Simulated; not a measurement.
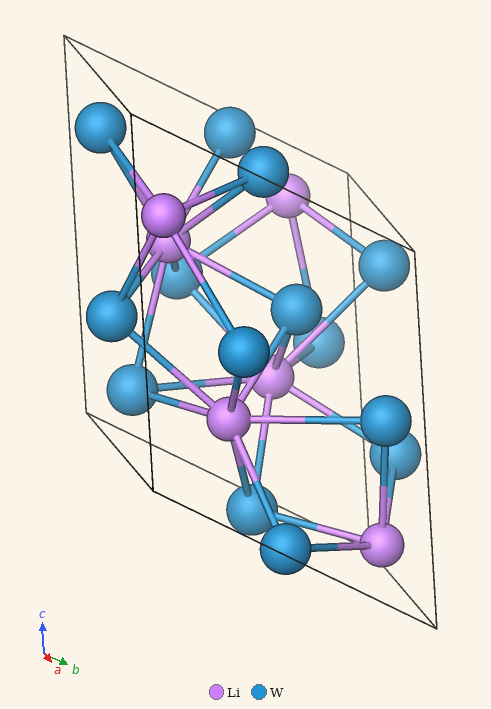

Drawn in the ball-and-stick manner and seen slightly off an axis. The simulation cell is drawn as a box.

Calculation details: unnamed code, DFT, PAW plane waves, r2SCAN; a 500 eV plane-wave basis, Brillouin-zone sampling on a 7×7×7 mesh, Fermi-Dirac smearing of 0.1 eV, no spin polarisation.

Predict the Bader charges.

Answer. Li +0.77 e; W -0.58 e.

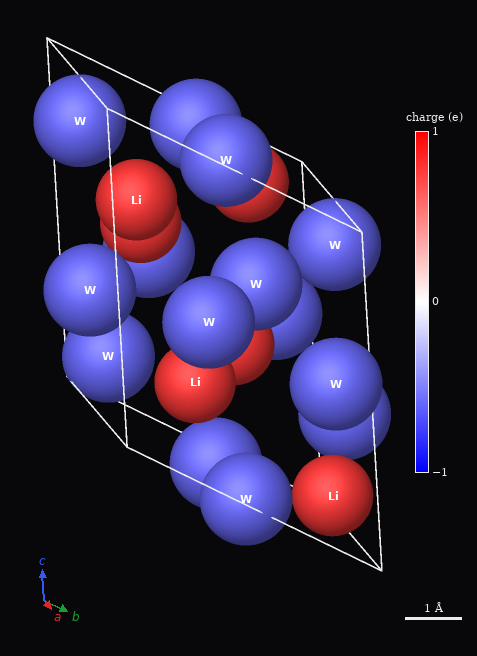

The atoms coloured by those charges.

Starting structure: a generated cell, made by putting these elements into a known structure type (the compound may or may not exist in this form). The atoms were relaxed in a fixed cell with the program, DFT, PAW plane waves, r2SCAN.

At this level of theory the cell isn't at rest (compressed, at 8 GPa), so its distances can differ from those at equilibrium, the more so the softer the solid.

The run behind this (14 atoms in its input) needed 3.8 min of wall time on 2 threads of Arm Neoverse V2, with a peak memory of 1 GiB. The host was shared with other jobs. The program was a development build.
